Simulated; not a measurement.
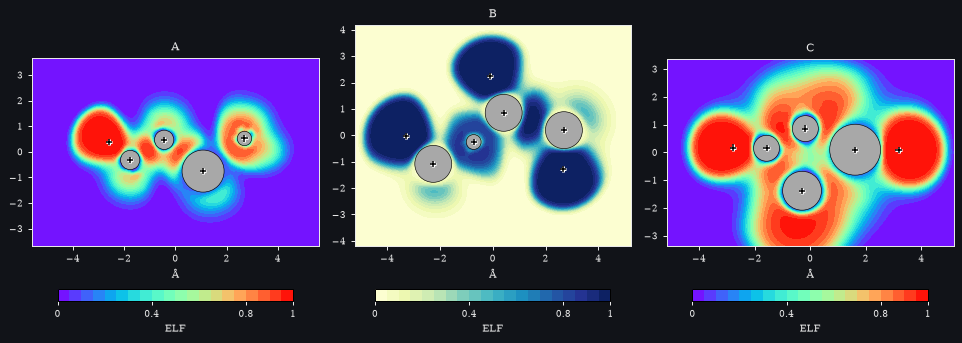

The electron localisation function of 3 systems, each on a plane through atoms (crosses mark nuclei in the plane; grey discs cover the cores).

All numbers below come from an electronic-structure code, isolated molecule in a Gaussian basis; Kohn-Sham density functional theory, functional PBE0.

System 1: B$_{2}$GaH$_{2}$Si (charge −1), the molecular plane. Geometry: PBE0-D3(BJ)/def2-SVPD.

| atom | x (Å) | y (Å) | z (Å) |
| --- | --- | --- | --- |
| B | -1.6834 | -2.4457 | 0.6785 |
| B | -1.4286 | -1.6314 | -0.6353 |
| Ga | -1.1943 | 0.2818 | -0.9022 |
| Si | -1.5704 | -0.5654 | 1.3286 |
| H | -1.8672 | -3.4798 | 1.2685 |
| H | -0.9537 | 1.6045 | -1.6977 |

System 2: C$_{2}$H$_{9}$GeO (SMILES C[CH2][GeH2][OH2+]) (charge +1), the plane of atoms C1, C2 and Ge3. Geometry: B3LYP/6-31G*.

```yaml
atoms:
  - { symbol: C, position_ang: [0.8271, 1.0145, -2.0410] }
  - { symbol: C, position_ang: [-0.6554, 1.1595, -1.6365] }
  - { symbol: Ge, position_ang: [-1.4903, -0.5939, -1.4600] }
  - { symbol: O, position_ang: [-3.3944, -0.1358, -0.8161] }
  - { symbol: H, position_ang: [0.9467, 0.5194, -3.0102] }
  - { symbol: H, position_ang: [1.4079, 0.4642, -1.2937] }
  - { symbol: H, position_ang: [1.2692, 2.0122, -2.1278] }
  - { symbol: H, position_ang: [-1.2167, 1.7266, -2.3862] }
  - { symbol: H, position_ang: [-0.7599, 1.6676, -0.6728] }
  - { symbol: H, position_ang: [-1.1520, -1.4727, -0.2439] }
  - { symbol: H, position_ang: [-1.8580, -1.3932, -2.7235] }
  - { symbol: H, position_ang: [-4.0807, 0.1036, -1.4683] }
  - { symbol: H, position_ang: [-3.8013, -0.7112, -0.1400] }
```

System 3: H$_{7}$OSi$_{3}$ (charge +1), the plane of atoms Si3, Si4 and H10. Geometry: B3LYP-D3(BJ)/def2-SVP.

```xyz
11

O    -0.8194   -0.7446   -0.7565
Si   -0.7996   -2.0790   -1.8739
Si   -0.5046    0.2505    0.4372
Si   -1.7966    2.2259    0.6947
H    -0.5529   -1.4534   -3.1909
H    -2.1416   -2.6863   -1.7468
H     0.2952   -2.9719   -1.4319
H     0.6224   -0.1858    1.3051
H    -0.7930    3.3146    0.5867
H    -2.7827    2.1728   -0.4086
H    -2.3714    2.0916    2.0569
```

Question: Which map belongs to which system?

Answer: Panel A is system 2, C$_{2}$H$_{9}$GeO: the plane holds C, Ge, O and H. C–C (1.54 Å): the ELF peaks at about 0.95 between the atoms; localised, covalent bonding. Panel B is system 3, H$_{7}$OSi$_{3}$: the plane holds O, Si and H. Si–O (1.59 Å): the ELF peaks at about 0.85 between the atoms; a short, strongly polar bond. Panel C is system 1, B$_{2}$GaH$_{2}$Si: the plane holds B, Ga, Si and H. B–B (1.57 Å): the ELF peaks at about 0.90 between the atoms: localised, covalent bonding.

Timing: 3 timed runs behind this (inputs of 6 to 13 atoms) took 3.3 to 9.6 s of wall time each, on 2 threads of Arm Neoverse V2 or Intel Xeon 6975P-C (Granite Rapids). Launch command: `dft run input.yaml --threads 2 --pin off --max-ram 4350MiB --events-out events.jsonl --progress --plain --runs-dir runs`. The hosts were shared, and the program was a development build.
